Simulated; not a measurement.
# I(V) of Rh(111) + 1 layer Pd(111) / 5.0 Å vacuum / Rh(111), part 2 of 2

What do a few layers of another metal do to the tunnel current? Case: Rh(111) + 1 layer Pd(111) / 5.0 Å vacuum / Rh(111).

unnamed code; plane-wave DFT, PBE, PAW files; density and current solved under bias between two reservoirs (Landauer), atoms on ideal sites; PAW set soft_1.

So far. Step 2 (Current against voltage): The biased cycles converged, and the potential of a lead differs from one period to the next by at most 27 meV, within some hundredths of an eV as wanted.

## (4) The same junction, with changed settings

A repeat with a changed input, to see how far the result depends on it.

This step: plane-wave DFT, PBE, PAW files; density and current solved under bias between two reservoirs (Landauer), atoms on ideal sites; changed: output.current_voltage.kmesh = [14, 14]; PAW set soft_1.

input.yaml

```yaml
crystal:
  lattice:
    - [2.6891977995, 0.0, 0.0]
    - [-1.3445988998, 2.3289136102, 0.0]
    - [0.0, 0.0, 69.5783877248]
  atoms:
    - { symbol: Rh, position: [0.0, 0.0, 0.1006059529] }
    - { symbol: Rh, position: [0.3333333333, 0.6666666667, 0.132163465] }
    - { symbol: Rh, position: [0.6666666667, 0.3333333333, 0.163720977] }
    - { symbol: Rh, position: [0.0, 0.0, 0.1952784891] }
    - { symbol: Rh, position: [0.3333333333, 0.6666666667, 0.2268360011] }
    - { symbol: Rh, position: [0.6666666667, 0.3333333333, 0.2583935132] }
    - { symbol: Rh, position: [0.0, 0.0, 0.2899510252] }
    - { symbol: Rh, position: [0.3333333333, 0.6666666667, 0.3215085372] }
    - { symbol: Rh, position: [0.6666666667, 0.3333333333, 0.3530660493] }
    - { symbol: Rh, position: [0.0, 0.0, 0.3846235613] }
    - { symbol: Rh, position: [0.3333333333, 0.6666666667, 0.4161810734] }
    - { symbol: Rh, position: [0.6666666667, 0.3333333333, 0.4477385854] }
    - { symbol: Pd, position: [0.0, 0.0, 0.4804000196] }
    - { symbol: Rh, position: [0.6666666667, 0.3333333333, 0.5522614146] }
    - { symbol: Rh, position: [0.0, 0.0, 0.5838189266] }
    - { symbol: Rh, position: [0.3333333333, 0.6666666667, 0.6153764387] }
    - { symbol: Rh, position: [0.6666666667, 0.3333333333, 0.6469339507] }
    - { symbol: Rh, position: [0.0, 0.0, 0.6784914628] }
    - { symbol: Rh, position: [0.3333333333, 0.6666666667, 0.7100489748] }
    - { symbol: Rh, position: [0.6666666667, 0.3333333333, 0.7416064868] }
    - { symbol: Rh, position: [0.0, 0.0, 0.7731639989] }
    - { symbol: Rh, position: [0.3333333333, 0.6666666667, 0.8047215109] }
    - { symbol: Rh, position: [0.6666666667, 0.3333333333, 0.836279023] }
    - { symbol: Rh, position: [0.0, 0.0, 0.867836535] }
    - { symbol: Rh, position: [0.3333333333, 0.6666666667, 0.8993940471] }
kpoints:
  mp_grid: { grid: [8, 8, 1] }
hamiltonian:
  xc: pbe
  pseudopotentials: { kind: paw, paw: { folder: soft_1 } }
scf:
  occupations: { method: fermi_dirac, width: 0.1 }
  max_iter: 80
output:
  current_voltage:
    leads: [[5, 6], [18, 19]]
    bias: [0.5, -0.5, 1.0, -1.0]
    kmesh: [14, 14]
    de: 0.036
    electrode_ends: [12, 13]
  write_potential: true
  write_density: true
  volumetric_format: npy
```

The run is started by

```
> dft run input.yaml --threads 4 --pin off --max-ram 15360MiB --backend cpu --events-out ev --progress --plain --runs-dir out
```

Numbers of over 12 decimals in the logs are rounded to 6 here.

The log of the run:

```text
[...]
Crystal: 25 atoms, lattice volume = 435.763 Å³
Basis set: ecut = 420 eV, 8651 PW (Γ)
Bands: 256, of which v1, the nominal top of the filled ones, is band 213 counted from 1 (212 counted from 0)
Symmetry: 6 space group operations
[...]
k-points: 10 of 64 (time reversal used)
[...]
SCF iter   1: F=—  HF=-160660.694460 eV  |F-HF|=—  |Δ(HF+E_count)|=         —  Δρ=1.64e-1  dr2=2.83e3  ethr=3.10e-3  ⟨swp⟩=6.0  Hψ=9598  notcnv=0  defer=56
[...]
SCF iter  15: F=-160640.674155 eV  HF=-160640.674155 eV  |F-HF|=1.82e-8  |Δ(HF+E_count)|=   2.79e-8  Δρ=1.92e-6  dr2=1.94e-8  ethr=2.35e-11  ⟨swp⟩=12.3  Hψ=7876  notcnv=0
SCF 1 converged in 15 iterations: F = -160640.674155 eV  dr2 = 1.94e-8
[...]
bias +0 V, iteration  1: dr2 4.77e-2 eV, mean Fermi level 16.5872 eV
bias +0 V, iteration  2: dr2 2.78e-3 eV, mean Fermi level 16.5878 eV
bias +0 V, iteration  3: dr2 6.37e-4 eV, mean Fermi level 16.5865 eV
bias +0 V, iteration  4: dr2 2.48e-5 eV, mean Fermi level 16.5881 eV
bias +0 V, iteration  5: dr2 4.23e-6 eV, mean Fermi level 16.5888 eV
bias +0 V, iteration  6: dr2 4.17e-7 eV, mean Fermi level 16.5890 eV
bias +0 V, iteration  7: dr2 5.68e-8 eV, mean Fermi level 16.5890 eV
bias +0.5 V, iteration  1: dr2 2.61e3 eV, mean Fermi level 16.5720 eV
bias +0.5 V, iteration  2: dr2 5.54e2 eV, mean Fermi level 16.5900 eV
bias +0.5 V, iteration  3: dr2 7.90e-1 eV, mean Fermi level 16.5748 eV
bias +0.5 V, iteration  4: dr2 9.04e-2 eV, mean Fermi level 16.5803 eV
bias +0.5 V, iteration  5: dr2 6.17e-3 eV, mean Fermi level 16.5814 eV
bias +0.5 V, iteration  6: dr2 7.64e-5 eV, mean Fermi level 16.5816 eV
bias +0.5 V, iteration  7: dr2 2.77e-5 eV, mean Fermi level 16.5816 eV
bias +0.5 V, iteration  8: dr2 7.48e-5 eV, mean Fermi level 16.5816 eV
bias +0.5 V, iteration  9: dr2 3.11e-6 eV, mean Fermi level 16.5816 eV
bias +0.5 V, iteration 10: dr2 3.13e-6 eV, mean Fermi level 16.5816 eV
bias +0.5 V, iteration 11: dr2 4.12e-7 eV, mean Fermi level 16.5816 eV
bias +0.5 V, iteration 12: dr2 6.45e-9 eV, mean Fermi level 16.5816 eV
bias -0.5 V, iteration  1: dr2 8.77e-4 eV, mean Fermi level 16.5964 eV
bias -0.5 V, iteration  2: dr2 1.54e-4 eV, mean Fermi level 16.5963 eV
bias -0.5 V, iteration  3: dr2 2.57e-5 eV, mean Fermi level 16.5965 eV
bias -0.5 V, iteration  4: dr2 5.52e-7 eV, mean Fermi level 16.5964 eV
bias -0.5 V, iteration  5: dr2 6.15e-8 eV, mean Fermi level 16.5964 eV
bias +1 V, iteration  1: dr2 1.93e-2 eV, mean Fermi level 16.5740 eV
bias +1 V, iteration  2: dr2 2.59e-3 eV, mean Fermi level 16.5726 eV
bias +1 V, iteration  3: dr2 1.78e-4 eV, mean Fermi level 16.5720 eV
bias +1 V, iteration  4: dr2 3.04e-4 eV, mean Fermi level 16.5728 eV
bias +1 V, iteration  5: dr2 1.44e-5 eV, mean Fermi level 16.5724 eV
bias +1 V, iteration  6: dr2 3.14e-6 eV, mean Fermi level 16.5722 eV
bias +1 V, iteration  7: dr2 1.33e-7 eV, mean Fermi level 16.5722 eV
bias +1 V, iteration  8: dr2 5.45e-8 eV, mean Fermi level 16.5722 eV
bias -1 V, iteration  1: dr2 1.55e-1 eV, mean Fermi level 16.6062 eV
bias -1 V, iteration  2: dr2 1.80e-3 eV, mean Fermi level 16.6023 eV
bias -1 V, iteration  3: dr2 2.08e-3 eV, mean Fermi level 16.6024 eV
bias -1 V, iteration  4: dr2 2.84e-4 eV, mean Fermi level 16.6035 eV
bias -1 V, iteration  5: dr2 6.76e-6 eV, mean Fermi level 16.6027 eV
bias -1 V, iteration  6: dr2 3.39e-6 eV, mean Fermi level 16.6026 eV
bias -1 V, iteration  7: dr2 2.02e-7 eV, mean Fermi level 16.6026 eV
bias -1 V, iteration  8: dr2 1.28e-7 eV, mean Fermi level 16.6026 eV
bias -1 V, iteration  9: dr2 4.23e-9 eV, mean Fermi level 16.6026 eV
transmission: 106 of 1056 steps passed
transmission: 212 of 1056 steps passed
[...]
transmission: 1080 of 1080 steps passed
[...]
SCF converged after 15 iterations
Free energy (F): -160640.674155 eV
[...]
Internal energy: -160639.354851 eV  (E = F + TS)
E sigma→0 (E₀):  -160640.014503 eV
Entropy (-TS):   -1.319304 eV (-52.772 meV/atom)
Fermi energy:    16.586079 eV
[...]
--- Band table (eV; the first three rows and the last of 10) ---
  k-point 0: bands = [... 209 lower, 15.5666, 15.5903, 15.5903, 15.6401, 15.6401, 15.6668, 15.6668, 15.8113, ... 39 higher]
  k-point 1: bands = [... 209 lower, 15.3766, 15.4244, 15.4792, 15.5198, 15.5397, 15.5883, 15.6211, 15.6728, ... 39 higher]
  k-point 2: bands = [... 209 lower, 15.5488, 15.6151, 15.6259, 15.6636, 15.7505, 15.7714, 15.8775, 15.9080, ... 39 higher]
  k-point 9: bands = [... 209 lower, 16.7385, 16.7681, 16.7883, 16.8074, 16.9106, 16.9118, 16.9263, 16.9441, ... 39 higher]
--- Current–voltage curve ---
[...]
electrodes : end at 33.43 and 38.43 Å
  density    : 274 bands, filled at a thermal energy of 1.000e-1 eV; current at 300 K
[...]
-0.5    -2.6496e-6          -2.2035e-6           -2.6491e-6       8.7470e-9     -0.490          -7.17e-3           26.5   5
[...]
-1    -5.1068e-6          -4.2097e-6           -5.1062e-6       7.8968e-9     -0.977          -1.32e-2           26.4   9
  At 0 V the conductance is 4.7011e-6 S, 7.5062e13 S/m².
```

Wall time 13 min (4 threads of Arm Neoverse V1, shared host); peak memory 3 GiB.

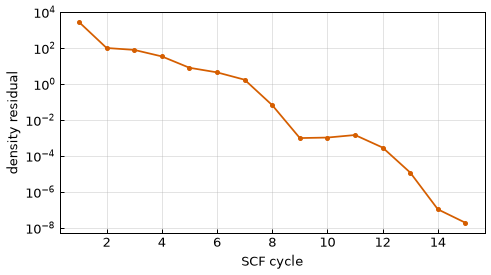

Residual by cycle in this run.

The run finished with changed settings (output.current_voltage.kmesh = [14, 14]); it serves as a test.

Side by side:

| quantity | this run | sound run | difference |
| --- | --- | --- | --- |
| conductance at 0 V (S/m²) | 7.506e13 | 7.782e13 | -2.8e12 |
| conductance at 0 V per cell (G₀) | 0.060674 | 0.062904 | -0.00223 |
| current at 0.5 V (A) | 2.276e-6 | 2.281e-6 | -5.2e-9 |
| current at -0.5 V (A) | -2.650e-6 | -2.488e-6 | -1.6e-7 |
| current at 1 V (A) | 3.929e-6 | 3.944e-6 | -1.6e-8 |
| current at -1 V (A) | -5.107e-6 | -5.299e-6 | 1.9e-7 |
| I/V at the lowest positive bias, per cell (G₀) | 0.058742 | 0.058877 | -1.3e-4 |

## (5) Summary of results

```
conductance at 0 V        : 7.8e13 S/m²
current density at -1 V   : -8.46e13 A/m²
current density at -0.5 V : -3.97e13 A/m²
current density at 0.5 V  : 3.64e13 A/m²
current density at 1 V    : 6.30e13 A/m²
voltage drop at 1 V       : 0.983 V
```

**Reading.** The junction passes 6.3e13 A/m² at 1 V and has a conductance of 7.8e13 S/m² at 0 V. With 0.063 G0 per surface cell the junction lies between tunnelling and contact. 98.3 % of the bias falls between the cuts in the two leads at 1 V, the rest at the reservoirs. From 0.5 to 1 V in size, I/V changes by a factor of 0.86 on the positive branch (near linear) and 1.1 on the negative one (near linear). At ±1 V the current is 1.3 times larger when the upper lead has the higher Fermi level, and the half mesh gives the same sense (1.4). On every other k-point the current differs by up to 5.2 % (at 1 V), a sign, though no proof, that the mesh serves. Pd(111) is compressed by 2.2 % in plane to fit Rh(111).

[Logs are printed without paths, hosts, clocks, repeated set-up lines and the standing remarks that a program may print on its own settings, such as how far it seeks lower states.]

[Hosts, paths, dates, database ids (printed as entryN), source tags and the programs' standing remarks are cut or masked in the printed files.]
